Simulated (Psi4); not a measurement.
## Single-point calculation of NH$_{3}$S

The run: single-point calculation of NH$_{3}$S (Thiohydroxylamine). Method and program: MP2/def2-TZVPP, RHF (Psi4 1.11).

The geometry comes from this level: GFN2-xTB.

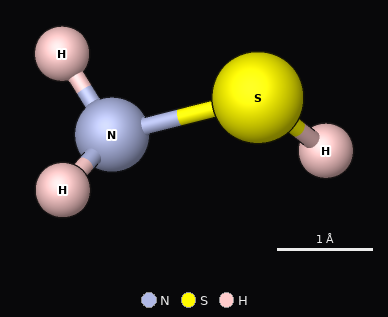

*The structure (ball-and-stick view, seen at a tilt).*

**The input (job.py)**
```python
import psi4

psi4.set_memory('1600 MB')
psi4.set_num_threads(1)
psi4.core.set_output_file('output.dat', False)

m = psi4.geometry("""
N     -0.162760    -0.507400    -0.231700
S      0.168270     0.954370     0.610330
H      0.015040    -1.300690     0.375430
H     -1.135990    -0.524720    -0.519210
H      1.115440     1.378440    -0.234860
units angstrom
symmetry c1
""")

psi4.set_options({
    'basis': 'def2-TZVPP',
    'reference': 'rhf',
    'scf_type': 'df',
    'num_frozen_docc': 6,
    'level_shift': 0.5,
})

energy_value = psi4.energy('mp2')
print(f'mp2 energy: {energy_value:.10f} Eh')
```

Launch command:
```bash
python job.py
```

**Output**
```
=> Loading Basis Set <=

    Name: DEF2-TZVPP
    Role: ORBITAL
    Keyword: BASIS

         ---------------------------------------------------------
                                   SCF
                              RHF Reference
                        1 Threads,   1525 MiB Core
         ---------------------------------------------------------

  ==> Geometry <==

    Molecular point group: c1
    Full point group: C1

    Geometry (in Angstrom), charge = 0, multiplicity = 1:

       Center              X                  Y                   Z               Mass
    ------------   -----------------  -----------------  -----------------  -----------------
         N           -0.225930084346    -0.975934790023    -0.555941764227    14.003074004430
         S            0.105099915654     0.485835209977     0.286088235773    31.972071174400
         H           -0.048130084346    -1.769224790023     0.051188235773     1.007825032230
         H           -1.199160084346    -0.993254790023    -0.843451764227     1.007825032230
         H            1.052269915654     0.909905209977    -0.559101764227     1.007825032230

  Running in c1 symmetry.

  Rotational constants: A =      4.89234  B =      0.47606  C =      0.46687 [cm^-1]
  Rotational constants: A = 146668.63899  B =  14271.97721  C =  13996.46912 [MHz]
  Nuclear repulsion =   57.857555781224306

  Charge       = 0
  Multiplicity = 1
  Electrons    = 26
  Nalpha       = 13
  Nbeta        = 13

  ==> Algorithm <==

  SCF Algorithm Type is DF.
  DIIS enabled.
  MOM disabled.
  Fractional occupation disabled.
  Guess Type is SAD.
  Energy threshold   = 1.00e-08
  Density threshold  = 1.00e-08
  Integral threshold = 1.00e-12

  ==> Primary Basis <==

  Basis Set: DEF2-TZVPP
    Blend: DEF2-TZVPP
    Number of shells: 43
    Number of basis functions: 115
    Number of Cartesian functions: 129
    Spherical Harmonics?: true
    Max angular momentum: 3

   => Loading Basis Set <=

    Name: (DEF2-TZVPP AUX)
    Role: JKFIT
    Keyword: DF_BASIS_SCF

  ==> Integral Setup <==

  DFHelper Memory: AOs need 0.029 GiB; user supplied 1.118 GiB.
  SCF_SUBTYPE=INCORE selected. In-core MEM_DF algorithm will be used.
  Using in-core AOs.

  ==> MemDFJK: Density-Fitted J/K Matrices <==

    J tasked:                   Yes
    K tasked:                   Yes
    wK tasked:                   No
    Memory [MiB]:              1144
    Algorithm:                 Core
    Schwarz Cutoff:           1E-12
    Mask sparsity (%):       0.1664
    Fitting Condition:        1E-10

   => Auxiliary Basis Set <=

  Basis Set: (DEF2-TZVPP AUX)
    Blend: DEF2-UNIVERSAL-JKFIT
    Number of shells: 81
    Number of basis functions: 259
    Number of Cartesian functions: 308
    Spherical Harmonics?: true
    Max angular momentum: 4

  Minimum eigenvalue in the overlap matrix is 1.0668933019E-03.
  Reciprocal condition number of the overlap matrix is 1.7138010972E-04.
    Using symmetric orthogonalization.

  ==> Pre-Iterations <==

  SCF Guess: Superposition of Atomic Densities via on-the-fly atomic UHF (no occupation information).

   -------------------------
    Irrep   Nso     Nmo
   -------------------------
     A        115     115
   -------------------------
    Total     115     115
   -------------------------

  ==> Iterations <==

                           Total Energy        Delta E     RMS |[F,P]|

   @DF-RHF iter SAD:  -453.30354030830944   -4.53304e+02   0.00000e+00
   @DF-RHF iter   1:  -453.67440619418875   -3.70866e-01   3.29767e-03 ADIIS/DIIS
   @DF-RHF iter   2:  -453.72716007901022   -5.27539e-02   1.61661e-03 ADIIS/DIIS
   @DF-RHF iter   3:  -453.74097549088964   -1.38154e-02   3.63710e-04 ADIIS/DIIS
   @DF-RHF iter   4:  -453.74214500389036   -1.16951e-03   1.02372e-04 ADIIS/DIIS
   @DF-RHF iter   5:  -453.74227980538177   -1.34801e-04   1.99585e-05 DIIS
   @DF-RHF iter   6:  -453.74228738288633   -7.57750e-06   5.69907e-06 DIIS
   @DF-RHF iter   7:  -453.74228805776539   -6.74879e-07   1.99033e-06 DIIS
   @DF-RHF iter   8:  -453.74228814412169   -8.63563e-08   5.81715e-07 DIIS
   @DF-RHF iter   9:  -453.74228815359487   -9.47318e-09   1.78756e-07 DIIS
   @DF-RHF iter  10:  -453.74228815447907   -8.84199e-10   4.99126e-08 DIIS
   @DF-RHF iter  11:  -453.74228815454467   -6.55973e-11   1.16010e-08 DIIS
   @DF-RHF iter  12:  -453.74228815454745   -2.78533e-12   2.82317e-09 DIIS
  Energy and wave function converged.

  ==> Post-Iterations <==

    Orbital Energies [Eh]
    ---------------------

    Doubly Occupied:

       1A    -91.971375     2A    -15.579692     3A     -8.972967
       4A     -6.654509     5A     -6.653543     6A     -6.652807
       7A     -1.190377     8A     -0.916022     9A     -0.674906
      10A     -0.586704    11A     -0.553965    12A     -0.407017
      13A     -0.366818

    Virtual:

      14A      0.115284    15A      0.159301    16A      0.195294
      17A      0.197097    18A      0.343327    19A      0.411742
      20A      0.425245    21A      0.432452    22A      0.446076
      23A      0.492340    24A      0.496156    25A      0.531439
      26A      0.541641    27A      0.599237    28A      0.620238
      29A      0.643679    30A      0.678717    31A      0.708482
      32A      0.898408    33A      0.956634    34A      0.971212
      35A      1.030212    36A      1.050653    37A      1.100508
      38A      1.165935    39A      1.167004    40A      1.367510
      41A      1.369220    42A      1.442863    43A      1.580065
      44A      1.616952    45A      1.653394    46A      1.653912
      47A      1.680501    48A      1.792520    49A      1.853605
      50A      1.874803    51A      1.887220    52A      1.903786
      53A      1.950283    54A      2.037026    55A      2.091071
      56A      2.091312    57A      2.205642    58A      2.213373
      59A      2.249973    60A      2.396503    61A      2.497079
      62A      2.577835    63A      2.581091    64A      2.644869
      65A      2.696356    66A      2.936069    67A      3.039375
      68A      3.287576    69A      3.356341    70A      3.469069
      71A      3.548250    72A      3.578447    73A      3.624924
      74A      3.636322    75A      3.721861    76A      3.764391
      77A      3.901289    78A      3.957200    79A      3.971834
      80A      4.004542    81A      4.147850    82A      4.166957
      83A      4.194570    84A      4.242001    85A      4.301467
      86A      4.319622    87A      4.324712    88A      4.402896
      89A      4.555699    90A      4.579715    91A      4.721408
      92A      4.866007    93A      4.937500    94A      5.002031
      95A      5.224974    96A      5.231279    97A      5.371806
      98A      5.786697    99A      5.854248   100A      5.899392
     101A      6.083191   102A      6.097331   103A      6.330599
     104A      6.797654   105A      6.860402   106A      7.320251
     107A      7.353829   108A      7.378934   109A      7.429488
     110A      8.048542   111A      9.548034   112A      9.840378
     113A      9.972168   114A     20.767588   115A     33.635966

    Final Occupation by Irrep:
              A
    DOCC [    13 ]
    NA   [    13 ]
    NB   [    13 ]

  @DF-RHF Final Energy:  -453.74228815454745

   => Energetics <=

    Nuclear Repulsion Energy =             57.8575557812243062
    One-Electron Energy =                -740.8382848117482808
    Two-Electron Energy =                 229.2384408759765506
    Total Energy =                       -453.7422881545474525

Computation Completed

Properties will be evaluated at   0.000000,   0.000000,   0.000000 [a0]

Properties computed using the SCF density matrix

 Multipole Moments:

 ------------------------------------------------------------------------------------
     Multipole            Electronic (a.u.)      Nuclear  (a.u.)        Total (a.u.)
 ------------------------------------------------------------------------------------

 L = 1.  Multiply by 2.5417464519 to convert [e a0] to [Debye]
 Dipole X            :         -0.0348803           -0.1793958           -0.2142762
 Dipole Y            :          1.3819926           -1.7210766           -0.3390840
 Dipole Z            :          1.2404386           -1.2576994           -0.0172608
 Magnitude           :                                                    0.4014850

 ------------------------------------------------------------------------------------

	total time  =          3 seconds =       0.05 minutes

  //>>>>>>>>>>>>>>>>>>>>>>>>>>>>>>>>>>>//
  //               DFMP2               //
  //<<<<<<<<<<<<<<<<<<<<<<<<<<<<<<<<<<<//

   => Loading Basis Set <=

    Name: (DEF2-TZVPP AUX)
    Role: RIFIT
    Keyword: DF_BASIS_MP2

	 --------------------------------------------------------
	                          DF-MP2
	      2nd-Order Density-Fitted Moller-Plesset Theory
	              RMP2 Wavefunction,   1 Threads

	 --------------------------------------------------------

   => Auxiliary Basis Set <=

  Basis Set: (DEF2-TZVPP AUX)
    Blend: DEF2-TZVPP-RI
    Number of shells: 85
    Number of basis functions: 289
    Number of Cartesian functions: 357
    Spherical Harmonics?: true
    Max angular momentum: 4

	 --------------------------------------------------------
	                 NBF =   115, NAUX =   289
	 --------------------------------------------------------
	   CLASS    FOCC     OCC    AOCC    AVIR     VIR    FVIR
	   PAIRS       6      13       7     102     102       0
	 --------------------------------------------------------

	-----------------------------------------------------------
	 ==================> DF-MP2 Energies <====================
	-----------------------------------------------------------
	 Reference Energy          =    -453.7422881545474525 [Eh]
	 Singles Energy            =      -0.0000000000000000 [Eh]
	 Same-Spin Energy          =      -0.0919724049075256 [Eh]
	 Opposite-Spin Energy      =      -0.3067544538098236 [Eh]
	 Correlation Energy        =      -0.3987268587173492 [Eh]
	 Total Energy              =    -454.1410150132647914 [Eh]
	-----------------------------------------------------------
	 ================> DF-SCS-MP2 Energies <==================
	-----------------------------------------------------------
	 SCS Same-Spin Scale       =       0.3333333333333333 [-]
	 SCS Opposite-Spin Scale   =       1.2000000000000000 [-]
	 SCS Same-Spin Energy      =      -0.0306574683025085 [Eh]
	 SCS Opposite-Spin Energy  =      -0.3681053445717883 [Eh]
	 SCS Correlation Energy    =      -0.3987628128742969 [Eh]
	 SCS Total Energy          =    -454.1410509674217337 [Eh]
	-----------------------------------------------------------

	total time  =          0 seconds =       0.00 minutes
```

**Standard output**
```
mp2 energy: -454.1410150133 Eh
```

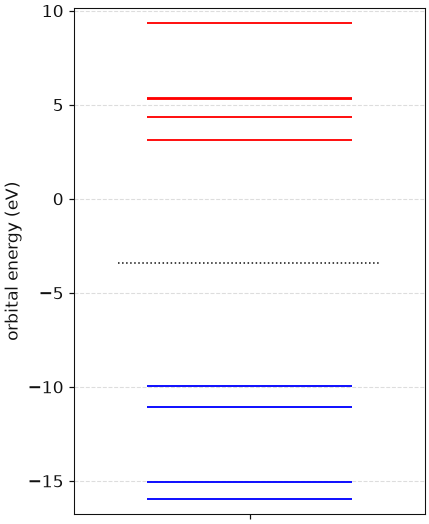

*Orbital energies near the frontier (SCF reference); the dotted line parts filled from empty levels, and levels within 0.02 eV of each other stand side by side.*

Highest filled −9.98 eV, lowest empty 3.14 eV, 13.12 eV apart.

**Results in brief**

```csv
quantity,value
outcome,converged
total energy,−454.141015 hartree
SCF energy,−453.742288 hartree
MP2 energy,−454.141015 hartree
correlation energy,−0.398727 hartree
basis functions,115
HOMO of the SCF reference,−9.98 eV
LUMO of the SCF reference,3.14 eV
hardware,"1 thread of Intel Xeon @ 2.50GHz (Skylake/Cascade Lake), 64 GiB of memory available, shared host"
wall time,4.5 s
peak memory,0.22 GiB
```
